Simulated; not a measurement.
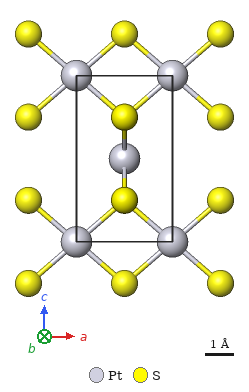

Starting structure of solid PtS (a generated structure, set up in P4_2/mmc). The picture is a ball-and-stick view of the cell of the calculation, seen along the b axis.

Theory: DFT PBE, scalar-relativistic, plane waves, PAW.

Input
```yaml
crystal:
  lattice:
    - [2.4713941278, -2.4712733376, 0.0]
    - [2.4713941278, 2.4712733376, 0.0]
    - [0.0, 0.0, 6.0522749059]
  atoms:
    - { symbol: Pt, position: [0.5, 0.0, 0.5] }
    - { symbol: Pt, position: [0.0, 0.5, 0.0] }
    - { symbol: S, position: [0.5, 0.5, 0.25] }
    - { symbol: S, position: [0.5, 0.5, 0.75] }
basis:
  ecutwfc: 420
kpoints:
  mp_grid: { grid: [10, 10, 6] }
hamiltonian:
  xc: pbe
scf:
  occupations: { method: gaussian, width: 0.02 }
output:
  forces: true
  stress: true
  eigenvalues: true
relax:
  adjacent_minimum: "off"
  f_tol: 0.01
  max_steps: 30
  cell: { stress_tol: 0.1, fix: [volume] }
```

Command:
```bash
dft run input.yaml --threads 1 --pin off --max-ram 2560MiB --backend cpu --events-out ev --progress --plain --runs-dir out
```

Where does the relaxation end?

Answer. Over 2 accepted moves (3 points after the start) the energy falls by 0.9 meV per atom. All forces vanish by symmetry, so only the cell relaxes. Pressure: 4.59 GPa at the start and 4.04 GPa at the end. The SCF was repeated once at an unchanged geometry on a basis and grid sized afresh for the cell, which shifted the energy by less than 0.05 meV per atom at most. The atoms keep their places relative to the cell (all moves are under 0.005 Å). The drawn cell changes at constant volume: a = b 3.495 → 3.479 Å (−0.5 %), c 6.052 → 6.108 Å (+0.9 %). The space group stays P4_2/mmc (No. 131).

The structure at the end:

```
Pt S
1.0
     2.46005   -2.45999    0.00000
     2.46005    2.45999    0.00000
     0.00000    0.00000    6.10806
Pt S
2 2
Cartesian
  3.6901 1.2300 3.0540
  3.6901 -1.2300 6.1081
  2.4601 0.0000 1.5270
  2.4601 0.0000 4.5810
```

After the run, drawn alike:

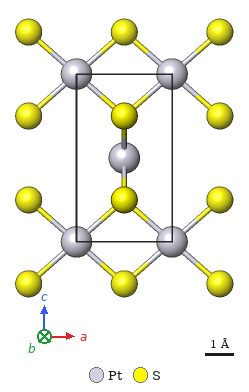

Timing: the PBE fixed-volume relaxation behind this (4 atoms in its input) took 50 s on one thread of Intel Xeon Platinum 8488C (Sapphire Rapids), with a peak memory of 0.54 GiB. The host was shared with other jobs. The program was a development build.
